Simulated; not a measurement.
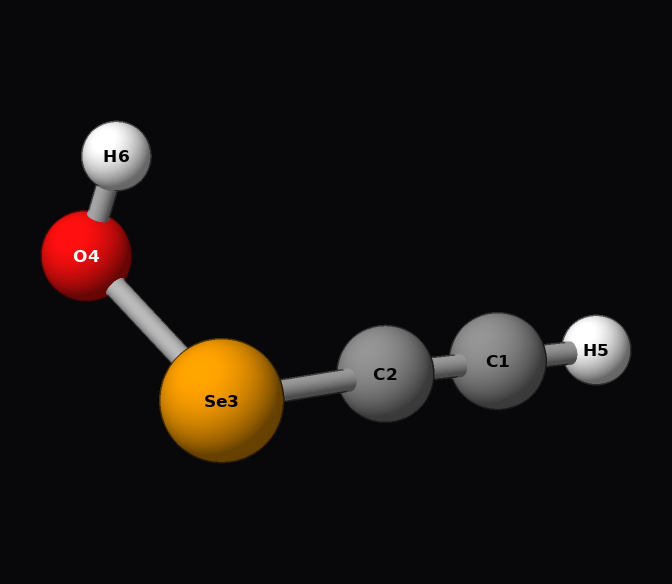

The questions are on Mulliken charges. Computed geometry: PBE0-D4/def2-TZVP optimisation. No frequency run is at hand to confirm it as a minimum. Method: RKS PBE0-D4/def2-TZVP.

Give the Mulliken charges atom by atom.

```tsv
atom	value (e)
C1	−0.18
C2	−0.14
Se3	0.29
O4	−0.48
H5	0.18
H6	0.33
```

Mulliken values depend strongly on the basis set and can even reverse the polarity of a bond.

Run time: the PBE0-D4/def2-TZVP run behind this (6 atoms in its input) took 13 s (wall time) on 2 threads of Intel Xeon 6975P-C. The host was shared, so the time is rough. The program was a development build.
